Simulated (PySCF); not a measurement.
## Excited-state calculation, with input and output: C₂H₂F₂O₂

- system: C₂H₂F₂O₂ (difluoroacetic acid), SMILES O=C(O)C(F)F
- method: TDDFT PBE0/ANO-RCC-VDZP, vertical, gas phase, core orbitals frozen in the response (PySCF 2.14.0)

The geometry comes from this level: GFN2-xTB. It belongs to a series of runs on one base structure; here: PBE0/ANO-RCC-VDZP; 1 states; conv 1e-06.

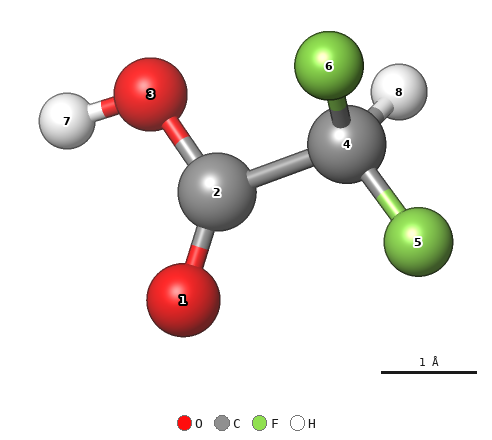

*The structure (ball-and-stick view, seen at a tilt; atoms are numbered from 1 in the order of the input).*

Bond lengths as drawn: C–C 1.55 Å, C–F 1.34 to 1.35 Å, C–H 1.10 Å, C–O 1.19 to 1.33 Å and H–O 0.97 Å.

Summary

```json
{"quantity": "outcome", "value": "converged"}
{"quantity": "total energy", "value": "−427.258455 hartree"}
{"quantity": "HOMO", "value": "−8.88 eV"}
{"quantity": "LUMO", "value": "−0.93 eV"}
{"quantity": "dipole moment", "value": "2.97 D"}
{"quantity": "mean polarisability", "value": "30.36 a.u."}
{"quantity": "lowest singlet excitation", "value": "5.63 eV"}
{"quantity": "hardware", "value": "1 CPU thread, shared host"}
{"quantity": "wall time", "value": "5.3 s"}
{"quantity": "peak memory", "value": "0.53 GiB"}
```

Remarks

Settings chosen away from the usual ones: PBE0/ANO-RCC-VDZP; 1 states; conv 1e-06.

The input
```
{"job": {"kind": "uv", "xc": "PBE0", "basis": "ANO-RCC-VDZP", "nstates": 1, "ntriplets": 2, "tda": false, "scf": {"conv": 1e-06}}, "charge": 0, "multiplicity": 1}
O      0.957385    -1.341143    -0.575773
C      0.551882    -0.330994    -0.091222
O      1.297734     0.601774     0.485292
C     -0.935787     0.082146    -0.017879
F     -1.721411    -0.870277    -0.546632
F     -1.134736     1.213763    -0.729360
H      2.243888     0.384845     0.429279
H     -1.249899     0.269298     1.021732
```

The first line tells a small driver script what to run in PySCF; the rest is the geometry in Å.

Command:
```bash
OMP_NUM_THREADS=1 python <driver script> task.json out
```

Log
```
final grid: 78784 points
cycle   1  E = -427.0338550234  dE =  1.161e+00  |g| = 1.082e+00  |ddm| = 3.984e+00
cycle   2  E = -426.4848675588  dE =  5.490e-01  |g| = 2.044e+00  |ddm| = 2.309e+00
cycle   3  E = -427.2411784800  dE = -7.563e-01  |g| = 2.959e-01  |ddm| = 1.680e+00
cycle   4  E = -427.2561433417  dE = -1.496e-02  |g| = 1.096e-01  |ddm| = 3.134e-01
cycle   5  E = -427.2584040887  dE = -2.261e-03  |g| = 1.480e-02  |ddm| = 8.782e-02
cycle   6  E = -427.2584512815  dE = -4.719e-05  |g| = 3.941e-03  |ddm| = 1.678e-02
cycle   7  E = -427.2584545336  dE = -3.252e-06  |g| = 8.595e-04  |ddm| = 3.829e-03
cycle   8  E = -427.2584546506  dE = -1.171e-07  |g| = 4.551e-04  |ddm| = 9.444e-04
converged SCF energy = -427.2584546506

Static polarisability (au): isotropic 30.362, principal 22.436 33.500 35.151

Singlet excitations
state   eV       nm        f      main configurations
  1   5.6348    220.0   0.00106   H->L 0.97

Triplet excitations (Tamm-Dancoff, eV): 5.0414 5.9883
```

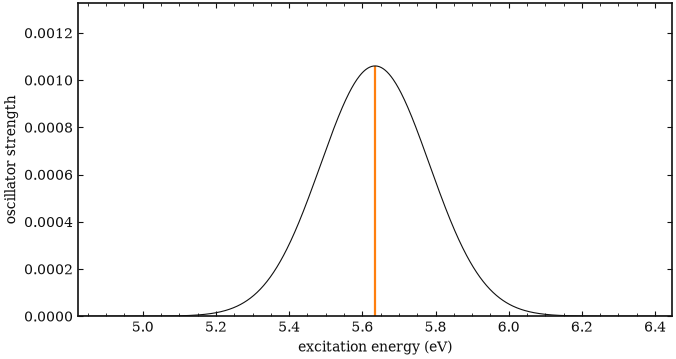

*Computed excitations as sticks (degenerate states added up, dark ones marked on the axis), with a Gaussian envelope of 0.35 eV full width at half maximum, scaled to the tallest.*

Of the 1 states the lowest lies at 5.63 eV (f = 0.001); the strongest line is at 5.63 eV, or 220 nm (f = 0.001).

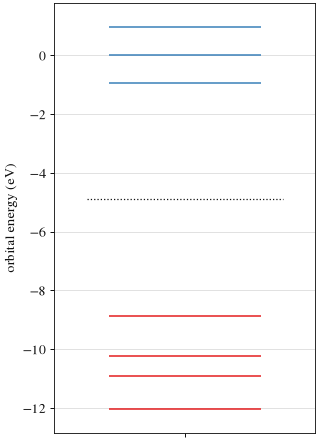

*Orbital energies near the frontier; the dotted line parts filled from empty levels, and levels within 0.02 eV of each other stand side by side.*

Highest filled −8.88 eV, lowest empty −0.93 eV, 7.95 eV apart.

Hardware used: one thread of Arm Neoverse V2. The machine was shared with other jobs.
